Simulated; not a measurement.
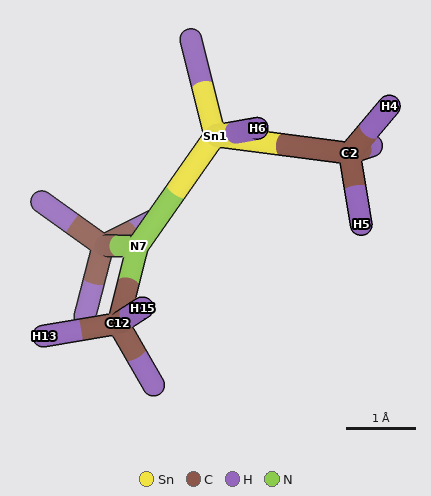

The structure as given in the input (stick view, seen at a tilt; atoms are numbered from 1 in the order of the input). Sticks mark near contacts. Bond lengths as drawn: C–H 1.11 Å, C–N 1.47 Å, C–Sn 2.35 Å, H–Sn 1.74 to 1.94 Å and N–Sn 2.10 Å.

# Run report: C₃H₁₁NSn, geometry relaxation (part 1 of 2)

C₃H₁₁NSn, computed with RKS B3LYP-D4/def2-SVP.

The input holds or restrains some coordinates. It belongs to a series of runs on one base structure; here: pulled along the bonds that form and break, towards end A. Figures and captions count atoms from 1; the log counts them from 0 in places.

**Input file**
```yaml
crystal:
  periodic: [false, false, false]
  atoms:
    - { symbol: Sn, position_ang: [0.0, 0.0, 0.0] }
    - { symbol: C, position_ang: [1.4021, 0.0, 1.8859] }
    - { symbol: H, position_ang: [0.4025, -0.3092, 2.2564] }
    - { symbol: H, position_ang: [2.1697, -0.7111, 2.2564] }
    - { symbol: H, position_ang: [1.6341, 1.0203, 2.2564] }
    - { symbol: H, position_ang: [1.889, 0.0, 0.442] }
    - { symbol: "N", position_ang: [-0.9891, 1.7136, -0.6993] }
    - { symbol: C, position_ang: [-2.4038, 1.6371, -1.0914] }
    - { symbol: H, position_ang: [-2.9564, 1.0069, -0.3637] }
    - { symbol: H, position_ang: [-2.8407, 2.6575, -1.1031] }
    - { symbol: H, position_ang: [-2.484, 1.1892, -2.1038] }
    - { symbol: C, position_ang: [-0.2673, 2.9904, -0.7971] }
    - { symbol: H, position_ang: [-0.3754, 3.3996, -1.8233] }
    - { symbol: H, position_ang: [-0.6886, 3.7112, -0.0656] }
    - { symbol: H, position_ang: [0.8081, 2.826, -0.5764] }
    - { symbol: H, position_ang: [-0.8195, -1.4198, -0.5794] }
basis:
  gaussian: { orbitals: def2-SVP }
hamiltonian:
  xc: b3lyp
  dispersion: d4
relax:
  f_tol: 0.15
  max_steps: 25
  restrain:
    - { distance: [1, 5], at: 2.31, k: 30.0 }
    - { distance: [0, 1], at: 2.15, k: 30.0 }
    - { distance: [0, 5], at: 1.74, k: 30.0 }
output:
  orbitals: {}
```

Machine: 4 threads of AMD EPYC (Zen 5), 24 GiB of memory available, shared host.

Run as:
```bash
dft run input.yaml --threads 4 --pin off --max-ram 5120MiB --backend cpu --events-out ev --progress --plain --runs-dir out
```

**Log**
```
The last accepted step is kept in [file] (removed where the run ends without a failure and the disk answers)
Engine: dft, x86_64-unknown-linux-gnu
Functional definition: B3LYP
  parameter a0 = 0.2
  parameter ax = 0.72
  parameter ac = 0.81
  exchange = (1 - a0 - ax)*slater_x + ax*b88_x + a0*exact_x
  correlation = (1 - ac)*vwn_rpa_c + ac*lyp_c
1635 factors; integrals over basis functions are off by at most 3.8e-4 eV
mean field evaluation 1: about -10590.0819 eV, gradient 7.5e1 eV
mean field evaluation 2: about -10531.9507 eV, gradient 1.5e2 eV
mean field evaluation 4: about -10604.1376 eV, gradient 1.2e1 eV
mean field evaluation 8: about -10604.6044 eV, gradient 4.6e-1 eV
mean field evaluation 16: about -10604.6900 eV, gradient 4.4e-1 eV
mean field evaluation 32: about -10601.6147 eV, gradient 2.1e1 eV
mean field -10604.69175827 eV, -389.7152339980 hartree, gradient 2.5e-5 eV, S^2 0.000000; 3 other end points of the search recorded, 0 dependent functions left out
the calculation of the forces begins
reference -10604.69205852 eV, -389.7152450322 hartree; 29, 29 occupied and 108, 108 virtual orbitals, 1635 factors
relax step   1: F+E_penalty+E_count = -10605.20915384 eV  Δ(F+E_penalty+E_count) = +0.000e0 eV  max|allowed force component| = 4.083e0 eV/Å  E_restraint = 10.47216071 eV  max|allowed force component, restraints' pulls added| = 2.436e1 eV/Å  Δτ_max = 0.0000 Å  (89 SCF iters, accepted)
  distance C 1 - H 5 = 1.5238 Å
  distance Sn 0 - C 1 = 2.3500 Å
  distance Sn 0 - H 5 = 1.9400 Å
these checks for a lower state are left out or cut short: starts, cluster_reference, orbital_swaps, neighbouring_geometries, increment
1635 factors; integrals over basis functions are off by at most 3.7e-4 eV
mean field -10605.70600225 eV, -389.7525067770 hartree, gradient 1.6e-5 eV, S^2 0.000000; 0 other end points of the search recorded, 0 dependent functions left out
[... from here on the field's lines of each further geometry are left out, up to the last ...]
relax step   2: F+E_penalty+E_count = -10606.22300315 eV  Δ(F+E_penalty+E_count) = -1.014e0 eV  max|allowed force component| = 2.822e0 eV/Å  E_restraint = 3.98702298 eV  max|allowed force component, restraints' pulls added| = 1.664e1 eV/Å  Δτ_max = 0.1948 Å  (38 SCF iters, accepted)
relax step   3: F+E_penalty+E_count = -10607.15551782 eV  Δ(F+E_penalty+E_count) = -9.325e-1 eV  max|allowed force component| = 3.453e0 eV/Å  E_restraint = 0.84108519 eV  max|allowed force component, restraints' pulls added| = 8.030e0 eV/Å  Δτ_max = 0.1949 Å  (31 SCF iters, accepted)
relax step   4: F+E_penalty+E_count = -10608.40451488 eV  Δ(F+E_penalty+E_count) = -1.249e0 eV  max|allowed force component| = 2.058e0 eV/Å  E_restraint = 0.04248793 eV  max|allowed force component, restraints' pulls added| = 2.099e0 eV/Å  Δτ_max = 0.1919 Å  (31 SCF iters, accepted)
relax step   5: F+E_penalty+E_count = -10609.12489225 eV  Δ(F+E_penalty+E_count) = -7.204e-1 eV  max|allowed force component| = 1.720e0 eV/Å  E_restraint = 0.04950846 eV  max|allowed force component, restraints' pulls added| = 5.105e-1 eV/Å  Δτ_max = 0.1949 Å  (30 SCF iters, accepted)
relax step   6: F+E_penalty+E_count = -10609.31225836 eV  Δ(F+E_penalty+E_count) = -1.874e-1 eV  max|allowed force component| = 1.595e0 eV/Å  E_restraint = 0.05849272 eV  max|allowed force component, restraints' pulls added| = 4.076e-1 eV/Å  Δτ_max = 0.2000 Å  (29 SCF iters, accepted)
relax step   7: F+E_penalty+E_count = -10609.38264161 eV  Δ(F+E_penalty+E_count) = -7.038e-2 eV  max|allowed force component| = 1.676e0 eV/Å  E_restraint = 0.05318455 eV  max|allowed force component, restraints' pulls added| = 5.115e-1 eV/Å  Δτ_max = 0.1944 Å  (29 SCF iters, accepted)
relax step   8: F+E_penalty+E_count = -10609.39039596 eV  Δ(F+E_penalty+E_count) = -7.754e-3 eV  max|allowed force component| = 1.494e0 eV/Å  E_restraint = 0.04759112 eV  max|allowed force component, restraints' pulls added| = 3.519e-1 eV/Å  Δτ_max = 0.1999 Å  (28 SCF iters, accepted)
relax step   9: F+E_penalty+E_count = -10609.43989167 eV  Δ(F+E_penalty+E_count) = -4.950e-2 eV  max|allowed force component| = 1.511e0 eV/Å  E_restraint = 0.05187037 eV  max|allowed force component, restraints' pulls added| = 1.974e-1 eV/Å  Δτ_max = 0.1543 Å  (29 SCF iters, accepted)
relax step  10: F+E_penalty+E_count = -10609.44904690 eV  Δ(F+E_penalty+E_count) = -9.155e-3 eV  max|allowed force component| = 1.502e0 eV/Å  E_restraint = 0.05156520 eV  max|allowed force component, restraints' pulls added| = 4.276e-2 eV/Å  Δτ_max = 0.1171 Å  (28 SCF iters, accepted)
relax step  11: F+E_penalty+E_count = -10609.45603329 eV  Δ(F+E_penalty+E_count) = -6.986e-3 eV  max|allowed force component| = 1.535e0 eV/Å  E_restraint = 0.06366013 eV  max|allowed force component, restraints' pulls added| = 3.715e-1 eV/Å  Δτ_max = 0.1923 Å  (28 SCF iters, rejected (line search))
relax step  12: F+E_penalty+E_count = -10609.45242945 eV  Δ(F+E_penalty+E_count) = -3.383e-3 eV  max|allowed force component| = 1.510e0 eV/Å  E_restraint = 0.04895808 eV  max|allowed force component, restraints' pulls added| = 6.362e-2 eV/Å  Δτ_max = 0.0938 Å  (28 SCF iters, accepted)
relax step  13: F+E_penalty+E_count = -10609.46247631 eV  Δ(F+E_penalty+E_count) = -1.005e-2 eV  max|allowed force component| = 1.483e0 eV/Å  E_restraint = 0.05597482 eV  max|allowed force component, restraints' pulls added| = 1.667e-1 eV/Å  Δτ_max = 0.0988 Å  (28 SCF iters, accepted)
relax step  14: F+E_penalty+E_count = -10609.46389503 eV  Δ(F+E_penalty+E_count) = -1.419e-3 eV  max|allowed force component| = 1.494e0 eV/Å  E_restraint = 0.05400440 eV  max|allowed force component, restraints' pulls added| = 1.229e-1 eV/Å  Δτ_max = 0.0593 Å  (29 SCF iters, accepted)
relax step  15: F+E_penalty+E_count = -10609.46964715 eV  Δ(F+E_penalty+E_count) = -5.752e-3 eV  max|allowed force component| = 1.483e0 eV/Å  E_restraint = 0.05552132 eV  max|allowed force component, restraints' pulls added| = 2.128e-1 eV/Å  Δτ_max = 0.1736 Å  (27 SCF iters, accepted)
the calculation of the forces begins
reference -10608.92541814 eV, -389.8708181286 hartree; 29, 29 occupied and 108, 108 virtual orbitals, 1635 factors
relax step  16: F+E_penalty+E_count = -10609.46795380 eV  Δ(F+E_penalty+E_count) = +1.693e-3 eV  max|allowed force component| = 1.502e0 eV/Å  E_restraint = 0.04935468 eV  max|allowed force component, restraints' pulls added| = 1.470e-1 eV/Å  Δτ_max = 0.0531 Å  (30 SCF iters, accepted)
  distance C 1 - H 5 = 2.3653 Å
  distance Sn 0 - C 1 = 2.1421 Å
  distance Sn 0 - H 5 = 1.7271 Å
1635 factors; integrals over basis functions are off by at most 4.0e-4 eV
mean field evaluation 160: about -10608.8898 eV, gradient 6.8e-1 eV
```

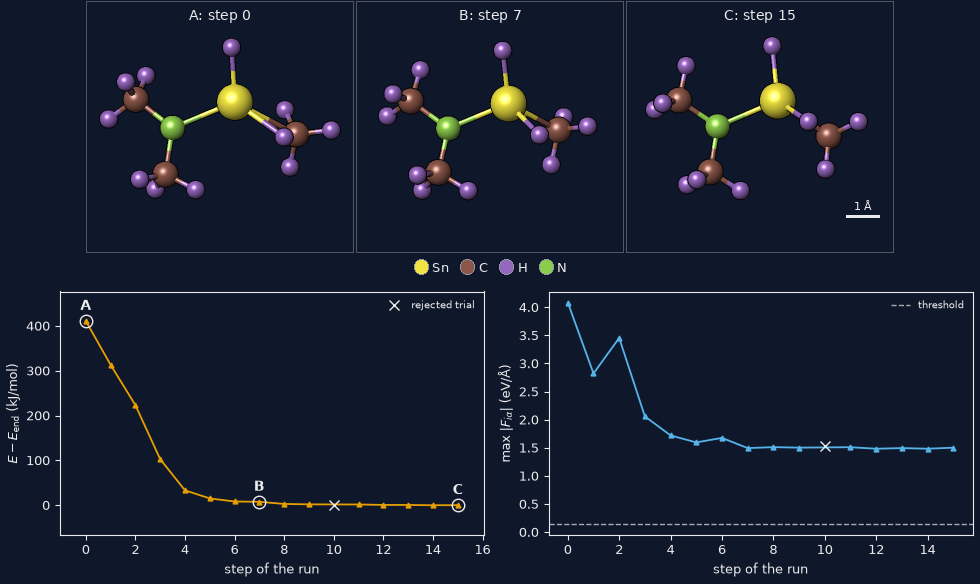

Frames of the restrained relaxation (ball-and-stick view, seen at a tilt) above the curves, on which the letters mark them (the first geometry is step 0 here and step 1 in the log).

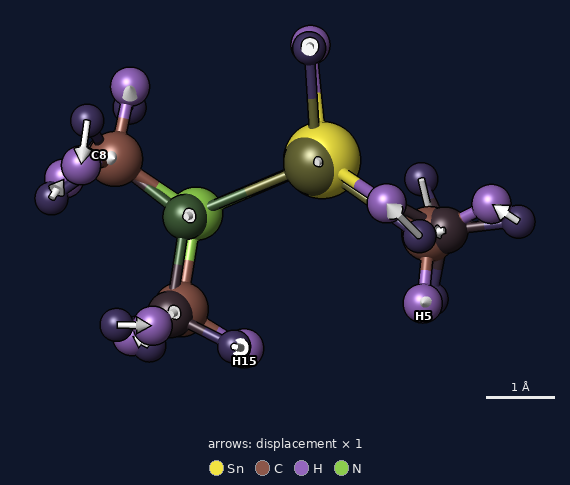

Start (faint) and end (solid) with the displacements as white arrows, at true length (ball-and-stick view, seen at a tilt). The two geometries are laid on each other by the best rigid fit. Over 15 geometry steps the energy falls by 410.9 kJ/mol. The largest force component goes from 4.1 to 1.5 eV/Å. The line search rejected the trial step at point 10 (counted from 0) and went back. The atom that moves furthest after the best rigid fit is H3 (1.01 Å). By element the largest moves are H 1.01 Å, N 0.29 Å, C 0.29 Å, Sn 0.16 Å. Among the contacts that change: Sn1–H6 1.940 → 1.727 Å, Sn1–C2 2.350 → 2.142 Å, Sn1–N7 2.099 → 2.044 Å, Sn1–H16 1.739 → 1.714 Å. Among the angles that change: Sn1–C2–H3 74.4° → 121.5°, C2–Sn1–H6 40.2° → 74.5°, Sn1–C2–H4 132.9° → 104.2°. (Atoms are counted from 1 in the order of the input.)

```
mean field -10608.92513600 eV, -389.8708077603 hartree, gradient 1.1e-5 eV, S^2 0.000000; 1 other end points of the search recorded, 0 dependent functions left out
the calculation of the forces begins
reference -10608.92541814 eV, -389.8708181286 hartree; 29, 29 occupied and 108, 108 virtual orbitals, 1635 factors
Total energy: -10609.46823593 eV, -389.8907663146 hartree
Atom 0 at    -0.013943    -0.056275     0.135036 Å, force     0.555146    -0.073520     0.032463 eV/Å
Atom 1 at     1.216712     0.176140     1.872906 Å, force    -0.389960     0.347072     1.501624 eV/Å
Atom 2 at     0.777054     0.357623     2.871817 Å, force     0.066409    -0.024307    -0.139996 eV/Å
Atom 3 at     1.816325    -0.747904     1.904665 Å, force    -0.028988     0.052242    -0.005522 eV/Å
Atom 4 at     1.891974     1.014355     1.621989 Å, force    -0.107685    -0.125646     0.025186 eV/Å
Atom 5 at     1.610333    -0.243074    -0.421463 Å, force    -0.088816    -0.232924    -1.483211 eV/Å
Atom 6 at    -1.021620     1.634038    -0.417652 Å, force    -0.147044     0.032729    -0.071833 eV/Å
Atom 7 at    -2.230515     1.573060    -1.214537 Å, force     0.083988     0.045365    -0.017142 eV/Å
Atom 8 at    -2.725512     0.592634    -1.117711 Å, force     0.034412     0.015572     0.006994 eV/Å
Atom 9 at    -2.965067     2.338467    -0.883204 Å, force     0.061406    -0.031808    -0.016728 eV/Å
Atom 10 at    -2.052422     1.751291    -2.302060 Å, force    -0.013898    -0.021794     0.103675 eV/Å
Atom 11 at    -0.324761     2.897510    -0.506078 Å, force     0.050858     0.035695    -0.007204 eV/Å
Atom 12 at     0.000113     3.149263    -1.543977 Å, force    -0.021710    -0.015702     0.103427 eV/Å
Atom 13 at    -0.971466     3.732539    -0.160770 Å, force     0.043869    -0.040308    -0.025384 eV/Å
Atom 14 at     0.577846     2.903990     0.132340 Å, force    -0.101901    -0.002370    -0.060539 eV/Å
Atom 15 at    -1.104352    -1.361958    -0.077301 Å, force     0.003914     0.039704     0.054190 eV/Å
Dipole moment:    -0.092744    -0.001701     0.007102 e Å
```

Timing: the B3LYP-D4/def2-SVP relaxation behind this (16 atoms in its input) needed 27 s of wall time on 4 threads of AMD EPYC 9B45 (Zen 5). The machine was shared with other jobs. The program was a development build.
